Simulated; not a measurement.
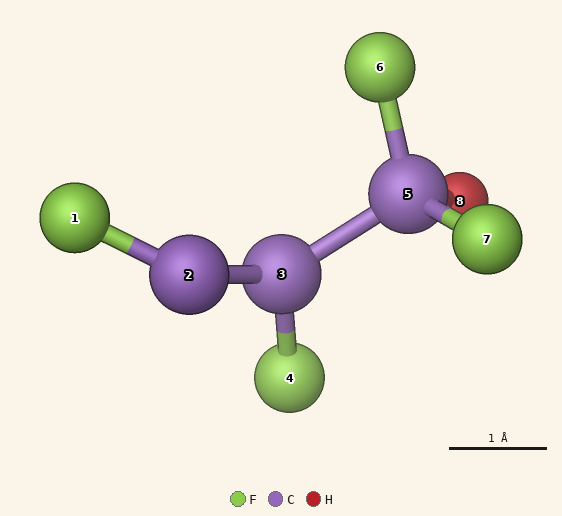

*The starting structure (ball-and-stick view, seen at a tilt; atoms are numbered from 1 in the order of the input).*

Run report: C₃HF₄, saddle-point search

- system: C₃HF₄, multiplicity 2, SMILES F[C]=C(F)C(F)F
- method: HF/STO-3G, UHF

The geometry was optimised with HF/STO-3G. Figures and captions count atoms from 1; the log counts them from 0 in places.

**Input file**
```yaml
crystal:
  periodic: [false, false, false]
  atoms:
    - {symbol: F, position_ang: [1.764655, -1.121227, 1.785116]}
    - {symbol: C, position_ang: [1.412944, -0.667044, 0.574956]}
    - {symbol: C, position_ang: [0.166320, -0.644310, -0.142447]}
    - {symbol: F, position_ang: [-0.045111, -1.541218, -1.138378]}
    - {symbol: C, position_ang: [-0.670887, 0.668421, -0.284029]}
    - {symbol: F, position_ang: [-0.915167, 1.206052, 0.960996]}
    - {symbol: F, position_ang: [0.010116, 1.615623, -1.023748]}
    - {symbol: H, position_ang: [-1.630572, 0.426503, -0.788268]}
basis:
  gaussian: {orbitals: STO-3G}
magnetization: {spin_polarized: true, initial_magnetization: 1}
hamiltonian: {xc: hf}
saddle:
  max_steps: 60
```

Run on 1 thread of Arm Neoverse V2, 128 GiB of memory available, shared host.

Run as:
```bash
dft run input.yaml --threads 1 --pin off --max-ram 2610MiB --events-out events.jsonl --progress --plain --runs-dir runs
```

**The program's output**
```
Functional definition: HF
  name "HF"
  exchange = exact_x
  correlation = 0
561 factors; integrals over basis functions are off by at most 9.1e-6 eV
mean field evaluation 1: about -13727.9053 eV, gradient 3.1e1 eV
mean field evaluation 2: about -13728.1560 eV, gradient 3.1e1 eV
mean field evaluation 4: about -13735.3386 eV, gradient 3.5e0 eV
mean field evaluation 8: about -13735.3729 eV, gradient 7.4e-1 eV
mean field evaluation 16: about -13736.2393 eV, gradient 1.0e1 eV
mean field evaluation 32: about -13735.7739 eV, gradient 4.4e-1 eV
mean field -13736.96689730 eV, -504.8242222254 hartree, gradient 1.7e-5 eV, S^2 1.537099; 2 other end points of the search recorded, 0 dependent functions left out
the calculation of the forces begins
reference -13736.96689730 eV, -504.8242222254 hartree; 28, 27 occupied and 8, 9 virtual orbitals, 561 factors
saddle search: the rotation starts from a random direction (saddle.seed = 0)
these checks for a lower state are left out or cut short: stability, starts, cluster_reference, orbital_swaps, neighbouring_geometries, increment
561 factors; integrals over basis functions are off by at most 9.1e-6 eV
mean field -13736.96606288 eV, -504.8241915609 hartree, gradient 2.3e-6 eV, S^2 1.540315; 0 other end points of the search recorded, 0 dependent functions left out
[... from here on the field's lines of each further geometry are left out, up to the last ...]
saddle step   1: F+E_penalty+E_count = -13736.96689730 eV  max|allowed force component| = 2.585e-2 eV/Å  curvature = -3.1301 eV/Å²  mode residual = 7.12e-2 eV/Å²  Δτ_max = 0.0000 Å  (19 rotations, 35 force calls, 909 SCF iters)  cluster: 3 rotations left out, max|force component along them| = 1.008e-6 eV/Å
saddle search: the force at step 2 is within saddle.f_tol, and the search now checks the order of the point unasked, as it does wherever a lone molecule whose rigid rotations it leaves out would converge (saddle.isolated_cluster): at most 100 rotations across the mode and 202 force calls, two more next to a line or behind a second negative curvature, two more where it reads a positive, two for each turn that reads one and six more at each negative that it reads, and up to 22 at one that stands (24 where saddle.amplitude is under 0.005 Å), over each length that the point is read over (saddle.order_check: false declines the check)
saddle search: the rotation starts from a random direction (saddle.seed = 0)
the calculation of the forces begins
reference -13736.96345239 eV, -504.8240956272 hartree; 28, 27 occupied and 8, 9 virtual orbitals, 561 factors
561 factors; integrals over basis functions are off by at most 9.2e-6 eV
mean field evaluation 448: about -13734.0979 eV, gradient 1.4e1 eV
mean field evaluation 480: about -13727.1792 eV, gradient 2.9e1 eV
mean field -13736.96700582 eV, -504.8242262133 hartree, gradient 1.5e-5 eV, S^2 1.536790; 4 other end points of the search recorded, 0 dependent functions left out
the calculation of the forces begins
reference -13736.96700582 eV, -504.8242262133 hartree; 28, 27 occupied and 8, 9 virtual orbitals, 561 factors
saddle step   2: F+E_penalty+E_count = -13736.96700582 eV  max|allowed force component| = 7.075e-3 eV/Å  curvature = -3.0999 eV/Å² (error put at 0.0069; -3.1065 at half of saddle.amplitude)  mode residual = 1.37e-1 eV/Å²  Δτ_max = 0.0225 Å  (1 rotations, 44 force calls, 1079 SCF iters)  order check (unasked): unresolved, curvature across the mode = +0.0476 eV/Å² (35 force calls)  cluster: 3 rotations left out, max|force component along them| = 8.254e-7 eV/Å
```

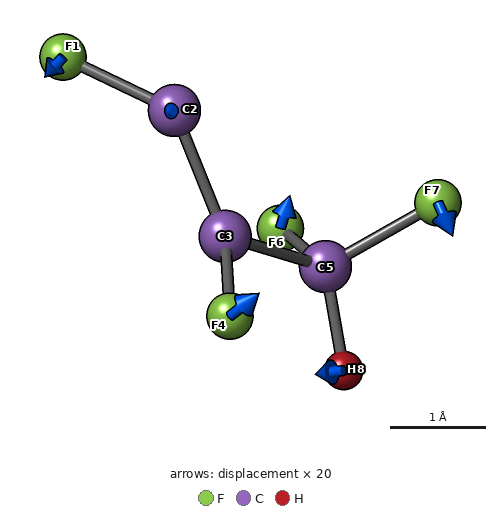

*The starting structure with the displacements as blue arrows, magnified 20 times (ball-and-stick view, seen at a tilt). The two geometries are laid on each other by the best rigid fit.*

The atom that moves furthest after the best rigid fit is F4 (0.023 Å). Largest moves by element: F 0.023 Å, H 0.019 Å, C 0.008 Å. Over 1 geometry step the energy falls by 0.01 kJ/mol. The largest force component goes from 0.026 to 0.0071 eV/Å. (Atoms are counted from 1 in the order of the input.)

```
saddle search: converged; its order check could not tell the order of the point: after 31 rotations it read +0.048 eV/Å² across the mode with a residual of 5.86e-2 eV/Å², and holds the second-lowest curvature to +0.048 eV/Å² at the most. That shows no second curvature under the negative of saddle.curvature_tol, and does not show that there is none
Total energy: -13736.96700582 eV, -504.8242262133 hartree
Atom 0 at     1.752852    -1.129334     1.791372 Å, force    -0.001092     0.000504    -0.001743 eV/Å
Atom 1 at     1.409291    -0.666373     0.582139 Å, force    -0.000783    -0.000749    -0.000322 eV/Å
Atom 2 at     0.168210    -0.643788    -0.144665 Å, force    -0.000207    -0.000420     0.000205 eV/Å
Atom 3 at    -0.029578    -1.531620    -1.151594 Å, force     0.001377     0.002272     0.002382 eV/Å
Atom 4 at    -0.670829     0.668020    -0.282909 Å, force     0.002885     0.006357    -0.001970 eV/Å
Atom 5 at    -0.898215     1.214235     0.961646 Å, force     0.001632    -0.002227    -0.006503 eV/Å
Atom 6 at    -0.002257     1.610777    -1.040011 Å, force    -0.005734    -0.007075     0.006525 eV/Å
Atom 7 at    -1.637175     0.420883    -0.771781 Å, force     0.001922     0.001337     0.001427 eV/Å
Dipole moment:    -0.117345    -0.073708    -0.093593 e Å
```

**Trajectory as extended XYZ (Å, eV, eV/Å), 2 frames, from step=1 to step=2**
```
8
Properties=species:S:1:pos:R:3:forces:R:3 step=1 energy=-13736.96690
F     1.7647   -1.1212    1.7851   -0.0033  -0.0013   0.0025
C     1.4129   -0.6670    0.5750   -0.0107   0.0086  -0.0167
C     0.1663   -0.6443   -0.1424   -0.0135  -0.0140   0.0066
F    -0.0451   -1.5412   -1.1384    0.0073  -0.0022  -0.0033
C    -0.6709    0.6684   -0.2840    0.0258   0.0076   0.0135
F    -0.9152    1.2061    0.9610   -0.0062   0.0053   0.0040
F     0.0101    1.6156   -1.0237   -0.0038   0.0059  -0.0070
H    -1.6306    0.4265   -0.7883    0.0045  -0.0099   0.0004
8
Properties=species:S:1:pos:R:3:forces:R:3 step=2 energy=-13736.96701
F     1.7529   -1.1293    1.7914   -0.0011   0.0005  -0.0017
C     1.4093   -0.6664    0.5821   -0.0008  -0.0007  -0.0003
C     0.1682   -0.6438   -0.1447   -0.0002  -0.0004   0.0002
F    -0.0296   -1.5316   -1.1516    0.0014   0.0023   0.0024
C    -0.6708    0.6680   -0.2829    0.0029   0.0064  -0.0020
F    -0.8982    1.2142    0.9616    0.0016  -0.0022  -0.0065
F    -0.0023    1.6108   -1.0400   -0.0057  -0.0071   0.0065
H    -1.6372    0.4209   -0.7718    0.0019   0.0013   0.0014
```

**Results in brief**

```csv
quantity,value
outcome,converged
total energy,−504.824226 hartree
basis functions,36
largest force,0.011 eV/Å
⟨S²⟩,1.537
dipole moment,0.80 D
wall time,58 s
peak memory,0.11 GiB
```

**Remarks**

⟨S²⟩ is 1.54 against 0.75 for a pure state: the solution is spin-contaminated. The program could not tell the order of the saddle point.
